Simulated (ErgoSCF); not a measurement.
# CHFI (SMILES F[CH]I) at UB3LYP5/3-21G

What is the vertical ionisation energy of CHFI at UB3LYP5/3-21G? 

Program for the calculation: ErgoSCF 3.8.

3 further runs of the same task are left out: 1 that didn't finish, 2 set aside as unsound or not needed.

## (1) The structure to begin with

CHFI has 4 atoms, charge 0, and is taken as a doublet. SMILES: `F[CH]I`. The coordinates come from a GFN2-xTB relaxation.

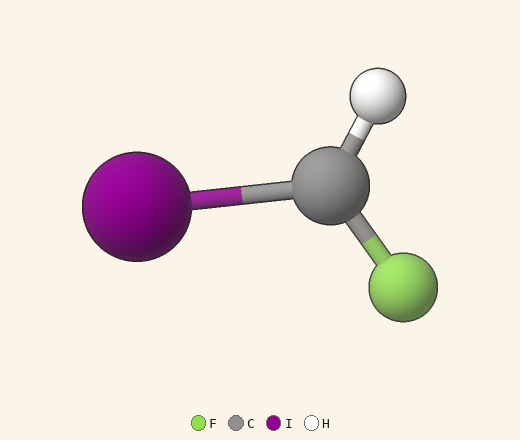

Viewed from a chosen angle; fluorine green, carbon grey, iodine purple, hydrogen white.

## (2) A single-point energy at UB3LYP5/3-21G

ergo.in

```
# B3LYP on CHFI
set_nthreads("env")
molecule_inline Angstrom
F  -0.098030 -1.162750 0.747030
C  0.173820 -0.021600 0.120400
I  -1.218420 0.782600 -1.152450
H  1.142630 0.401750 0.285030
EOF
tmpdir = "."
scf.max_number_of_iterations = 100
charge = 0
scf.convergence_threshold = 1e-06
basis = "3-21G"
spin_polarization = 1
scf.output_mulliken_pop = 1
scf.use_diagonalization = 1
run "B3LYP"
```

The basis set 3-21G is read from a file made from the Basis Set Exchange's data (not shown).

Run with:

```console
ergo ergo.in
```

Standard output:

```text
[...]
INDF Weighted mixed functional:
[...]
INSC Energy   1 =      -5795.33661198929
[...]
INDE E_LUMO =         -0.04510465551
[...]
INSC Energy  17 =      -7027.44594612935  ( diff     -0.000000000107320 )
[...]
RESC CONVERGED after  17 iterations.
RESC FINAL ENERGY:      -7027.44594612935
RESC FINAL <S2> =          0.75429053483
[...]
INSC SCF: dipole_moment_x [atomic units] =       0.26326633
INSC SCF: dipole_moment_y [atomic units] =       0.32342157
INSC SCF: dipole_moment_z [atomic units] =      -0.11034908
[...]
```

Wall time 16 s (1 thread of Arm Neoverse V1, shared host).

## (3) The singlet cation at the same level

input.ego

```
# single point, CHFI
set_nthreads(1)
scf.output_mulliken_pop = 1
scf.max_number_of_iterations = 100
basis = "3-21G"
tmpdir = "."
scf.convergence_threshold = 1e-06
scf.use_diagonalization = 1
scf.force_unrestricted = 1
charge = 1
molecule_inline Angstrom
F       -0.098030      -1.162750       0.747030
C        0.173820      -0.021600       0.120400
I       -1.218420       0.782600      -1.152450
H        1.142630       0.401750       0.285030
EOF
run "B3LYP"
```

The basis set 3-21G is read from a file made from the Basis Set Exchange's data (not shown).

Run with:

```console
ergo input.ego
```

Standard output:

```text
[...]
INDF Weighted mixed functional:
[...]
INSC Energy   1 =      -5734.11142975907
[...]
INDE E_LUMO =         -0.38365184142
[...]
INSC Energy  28 =      -7027.15758124804  ( diff     -0.000000000560249 )
[...]
RESC CONVERGED after  28 iterations.
RESC FINAL ENERGY:      -7027.15758124804
RESC FINAL <S2> =          0.00000000000
[...]
INSC SCF: dipole_moment_x [atomic units] =      -0.77173030
INSC SCF: dipole_moment_y [atomic units] =       0.92795886
INSC SCF: dipole_moment_z [atomic units] =      -1.02933865
[...]
```

Run time: 19 s. Hardware: 1 thread of Arm Neoverse V1, shared host; peak memory 0.29 GiB.

## (4) What came out

At UB3LYP5/3-21G:

```
                                          quantity           value
                        doublet CHFI: total energy  -7027.44595 Eh
                       doublet CHFI: dipole moment          1.10 D
                                doublet CHFI: ⟨S²⟩           0.754
                      singlet cation: total energy  -7027.15758 Eh
vertical ionisation energy (to the singlet cation)        7.847 eV
```

Removing an electron at fixed nuclei costs 7.85 eV (181 kcal/mol). Only the singlet of the ionised species was computed; a triplet could lie lower. Relativity is left out (doublet CHFI) although the molecule holds a heavy atom. Mulliken charges (singlet cation) run from -0.11 on C2 to +0.84 on I3; they depend strongly on the basis. Relativity is left out (singlet cation) although the molecule holds a heavy atom.
